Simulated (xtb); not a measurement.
# Run report: CH$_{2}$ClGeO$_{2}$ (charge −1), energy and gradient calculation

The run: energy and gradient calculation of CH$_{2}$ClGeO$_{2}$, charge −1. Method and program: GFN2-xTB (xtb 6.7.1).

The geometry comes from this level: GFN2-xTB.

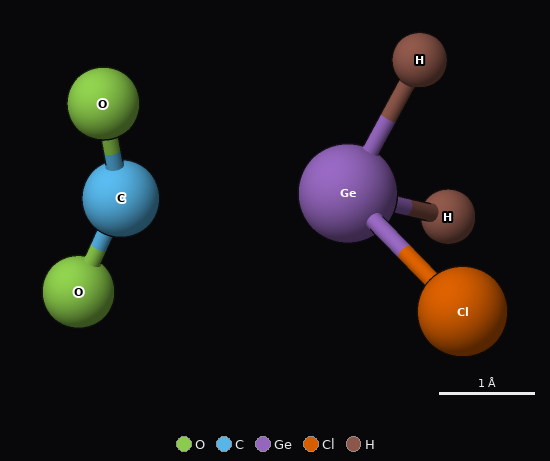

Fig. 1: The structure as given in the input (ball-and-stick view, seen at a tilt). Sticks mark near contacts. Bond lengths as drawn: Cl–Ge 2.25 Å, C–O 1.18 Å and Ge–H 1.64 to 1.67 Å.

## Input file (struc.tmol)
```
$coord
      0.829646460494     -4.067786661347     -0.945789028114  o
     -0.188367900103     -3.130312428181      0.802037561814  c
     -1.308332985123     -3.387863201707      2.712248317630  o
      0.331930393791      1.351343151720     -0.005347924933  ge
     -3.076001699360      3.204881021059     -1.755215419075  cl
      1.193645506620      3.949263038810      1.549915572896  h
      2.217499120942      2.080456182384     -2.357867977479  h
$end
```

## File input.inp
```
$chrg -1
$spin 0
$end
```

Hardware: 1 thread of Intel Xeon (Sapphire Rapids), 64 GiB of memory available, shared host.

Launched with:
```bash
xtb struc.tmol --grad --json --input input.inp | tee run.log
```

## Log
```
* xtb version 6.7.1
   ID    Z sym.   atoms
    1    8 o      1, 3
    2    6 c      2
    3   32 ge     4
    4   17 cl     5
    5    1 h      6, 7

           -------------------------------------------------
          |                Calculation Setup                |
           -------------------------------------------------

          program call               : xtb struc.tmol --grad --json --input input.inp
          coordinate file            : struc.tmol
          omp threads                :                     1

molecular fragmentation (1/2 indicates fragments):
1111112
# atoms in fragment 1/2:     6     1
 fragment masses (1/2) :      153.10        1.01
CMA distance (Bohr)    :   3.969
constraining FC (au)   :  0.0500

           -------------------------------------------------
          |                 G F N 2 - x T B                 |
           -------------------------------------------------

      * Hamiltonian:
        H0-scaling (s, p, d)           1.850000    2.230000    2.230000
        zeta-weighting                 0.500000
      * Dispersion:
        s8                             2.700000
        a1                             0.520000
        a2                             5.000000
        s9                             5.000000
      * Repulsion:
        kExp                           1.500000    1.000000
        rExp                           1.000000
      * Coulomb:
        alpha                          2.000000
        third order                    shell-resolved
        anisotropic                    true
        a3                             3.000000
        a5                             4.000000
        cn-shift                       1.200000
        cn-exp                         4.000000
        max-rad                        5.000000

          ...................................................
          :                      SETUP                      :
          :.................................................:
          :  # basis functions                  34          :
          :  # atomic orbitals                  32          :
          :  # shells                           14          :
          :  # electrons                        30          :
          :  max. iterations                   250          :
          :  Hamiltonian                  GFN2-xTB          :
          :  restarted?                      false          :
          :  GBSA solvation                  false          :
          :  PC potential                    false          :
          :  electronic temp.          300.0000000     K    :
          :  accuracy                    1.0000000          :
          :  -> integral cutoff          0.2500000E+02      :
          :  -> integral neglect         0.1000000E-07      :
          :  -> SCF convergence          0.1000000E-05 Eh   :
          :  -> wf. convergence          0.1000000E-03 e    :
          :  Broyden damping             0.4000000          :
          :  net charge                         -1          :
          :  unpaired electrons                  0          :
          ...................................................

 iter      E             dE          RMSdq      gap      omega  full diag
   1    -18.0119264 -0.180119E+02  0.702E+00    4.72       0.0  T
   2    -18.1200009 -0.108074E+00  0.543E+00    3.48       1.0  T
   3    -18.1774269 -0.574260E-01  0.236E+00    4.01       1.0  T
   4    -18.1730690  0.435785E-02  0.171E+00    3.35       1.0  T
   5    -18.1832235 -0.101544E-01  0.614E-01    3.53       1.0  T
   6    -18.1835645 -0.341027E-03  0.343E-01    3.63       1.0  T
   7    -18.1837546 -0.190047E-03  0.229E-01    3.57       1.0  T
   8    -18.1838045 -0.499188E-04  0.132E-01    3.62       1.0  T
   9    -18.1838676 -0.631364E-04  0.640E-02    3.60       1.0  T
  10    -18.1838738 -0.616095E-05  0.310E-02    3.60       1.2  T
  11    -18.1838778 -0.399911E-05  0.899E-03    3.59       4.2  T
  12    -18.1838779 -0.148127E-06  0.551E-03    3.59       6.9  T
  13    -18.1838780 -0.548895E-07  0.258E-03    3.59      14.6  T
  14    -18.1838780 -0.169436E-07  0.850E-04    3.59      44.5  T
  15    -18.1838780 -0.893095E-09  0.117E-04    3.59     322.6  T

   *** convergence criteria satisfied after 15 iterations ***

         #    Occupation            Energy/Eh            Energy/eV
      -------------------------------------------------------------
         1        2.0000           -0.8778758             -23.8882
       ...           ...                  ...                  ...
         9        2.0000           -0.3375793              -9.1860
        10        2.0000           -0.3335674              -9.0768
        11        2.0000           -0.2709216              -7.3722
        12        2.0000           -0.2653417              -7.2203
        13        2.0000           -0.2571275              -6.9968
        14        2.0000           -0.2400019              -6.5308
        15        2.0000           -0.2005198              -5.4564 (HOMO)
        16                         -0.0686616              -1.8684 (LUMO)
        17                         -0.0633554              -1.7240
        18                          0.0090763               0.2470
        19                          0.0389246               1.0592
        20                          0.1700391               4.6270
       ...                                ...                  ...
        32                          1.1730841              31.9212
      -------------------------------------------------------------
                  HL-Gap            0.1318582 Eh            3.5880 eV
             Fermi-level           -0.1345907 Eh           -3.6624 eV

 SCC (total)                   0 d,  0 h,  0 min,  0.005 sec
 SCC setup                      ...        0 min,  0.000 sec (  1.337%)
 Dispersion                     ...        0 min,  0.000 sec (  0.626%)
 classical contributions        ...        0 min,  0.000 sec (  0.234%)
 integral evaluation            ...        0 min,  0.001 sec ( 15.276%)
 iterations                     ...        0 min,  0.003 sec ( 56.385%)
 molecular gradient             ...        0 min,  0.001 sec ( 24.569%)
 printout                       ...        0 min,  0.000 sec (  1.422%)

         :::::::::::::::::::::::::::::::::::::::::::::::::::::
         ::                     SUMMARY                     ::
         :::::::::::::::::::::::::::::::::::::::::::::::::::::
         :: total energy             -18.087056392942 Eh    ::
         :: gradient norm              0.000737714478 Eh/a0 ::
         :: HOMO-LUMO gap              3.588044109304 eV    ::
         ::.................................................::
         :: SCC energy               -18.183873028238 Eh    ::
         :: -> isotropic ES            0.132357558490 Eh    ::
         :: -> anisotropic ES         -0.001081728098 Eh    ::
         :: -> anisotropic XC         -0.004139206055 Eh    ::
         :: -> dispersion             -0.006033717782 Eh    ::
         :: repulsion energy           0.096816635296 Eh    ::
         :: add. restraining           0.000000000000 Eh    ::
         :: total charge              -1.000000000000 e     ::
         :::::::::::::::::::::::::::::::::::::::::::::::::::::

           -------------------------------------------------
          |                Property Printout                |
           -------------------------------------------------

    * Orbital Energies and Occupations

         #    Occupation            Energy/Eh            Energy/eV
      -------------------------------------------------------------
         1        2.0000           -0.8778758             -23.8882
       ...           ...                  ...                  ...
         3        2.0000           -0.5955070             -16.2046
         4        2.0000           -0.4810901             -13.0911
         5        2.0000           -0.4559791             -12.4078
         6        2.0000           -0.4551210             -12.3845
         7        2.0000           -0.4158074             -11.3147
         8        2.0000           -0.4117488             -11.2043
         9        2.0000           -0.3375793              -9.1860
        10        2.0000           -0.3335674              -9.0768
        11        2.0000           -0.2709216              -7.3722
        12        2.0000           -0.2653417              -7.2203
        13        2.0000           -0.2571275              -6.9968
        14        2.0000           -0.2400019              -6.5308
        15        2.0000           -0.2005198              -5.4564 (HOMO)
        16                         -0.0686616              -1.8684 (LUMO)
        17                         -0.0633554              -1.7240
        18                          0.0090763               0.2470
        19                          0.0389246               1.0592
        20                          0.1700391               4.6270
        21                          0.2066813               5.6241
        22                          0.2140648               5.8250
        23                          0.2143095               5.8317
        24                          0.2160882               5.8801
        25                          0.2381713               6.4810
        26                          0.2628729               7.1531
       ...                                ...                  ...
        32                          1.1730841              31.9212
      -------------------------------------------------------------
                  HL-Gap            0.1318582 Eh            3.5880 eV
             Fermi-level           -0.1345907 Eh           -3.6624 eV

     #   Z          covCN         q      C6AA      α(0)
     1   8 o        0.857    -0.382    21.316     6.190
     2   6 c        2.206     0.407    21.883     7.571
     3   8 o        0.856    -0.385    21.387     6.200
     4  32 ge       3.012     0.205   212.818    28.298
     5  17 cl       0.802    -0.422   112.832    16.249
     6   1 h        0.845    -0.219    12.440     5.528
     7   1 h        0.868    -0.205    11.269     5.257

 Mol. C6AA /au·bohr⁶  :       2081.155923
 Mol. C8AA /au·bohr⁸  :      87988.879572
 Mol. α(0) /au        :         75.293343

Wiberg/Mayer (AO) data.
largest (>0.10) Wiberg bond orders for each atom

 ---------------------------------------------------------------------------
     #   Z sym  total        # sym  WBO       # sym  WBO       # sym  WBO
 ---------------------------------------------------------------------------
     1   8 o    2.200 --     2 c    1.770     3 o    0.274     4 ge   0.106
     2   6 c    3.934 --     3 o    1.772     1 o    1.770     4 ge   0.280
     3   8 o    2.190 --     2 c    1.772     1 o    0.274
     4  32 ge   3.068 --     5 cl   0.919     7 h    0.848     6 h    0.822
                             2 c    0.280     1 o    0.106
     5  17 cl   0.998 --     4 ge   0.919
     6   1 h    0.952 --     4 ge   0.822
     7   1 h    0.958 --     4 ge   0.848
 ---------------------------------------------------------------------------

Topologies differ in total number of bonds
Writing topology from bond orders to xtbtopo.mol

molecular dipole:
                 x           y           z       tot (Debye)
 q only:        0.761      -0.781       0.527
   full:        1.049      -0.870       0.606       3.792
molecular quadrupole (traceless):
                xx          xy          yy          xz          yz          zz
 q only:        4.244       3.141      -8.965      -0.008       4.634       4.721
  q+dip:        3.110       5.328      -8.574      -0.894       5.487       5.464
   full:        3.690       5.065      -8.700       0.040       5.499       5.010

           -------------------------------------------------
          | TOTAL ENERGY              -18.087056392942 Eh   |
          | GRADIENT NORM               0.000737714478 Eh/α |
          | HOMO-LUMO GAP               3.588044109304 eV   |
           -------------------------------------------------

------------------------------------------------------------------------
------------------------------------------------------------------------
 total:
 *  cpu-time:     0 d,  0 h,  0 min,  0.012 sec
 * ratio c/w:     1.000 speedup
 SCF:
 *  cpu-time:     0 d,  0 h,  0 min,  0.005 sec
 * ratio c/w:     1.000 speedup
```

## Standard error
```
normal termination of xtb
```

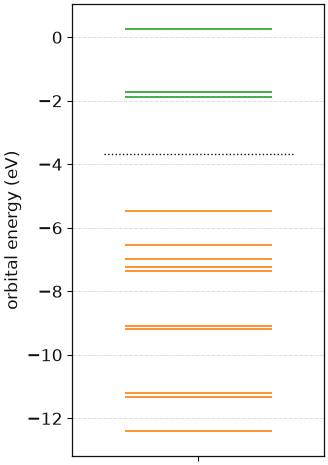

Fig. 2: Orbital energies near the frontier; the dotted line parts filled from empty levels, and levels within 0.02 eV of each other stand side by side. Highest filled −5.46 eV, lowest empty −1.87 eV, 3.59 eV apart.

## Summary

```json
{"quantity": "outcome", "value": "converged"}
{"quantity": "electrons treated", "value": "30"}
{"quantity": "total energy", "value": "−18.087056 hartree"}
{"quantity": "dispersion energy", "value": "−0.006034 hartree"}
{"quantity": "basis functions", "value": "34"}
{"quantity": "largest force", "value": "0.031 eV/Å"}
{"quantity": "HOMO", "value": "−5.46 eV"}
{"quantity": "LUMO", "value": "−1.87 eV"}
{"quantity": "peak memory", "value": "0.069 GiB"}
```
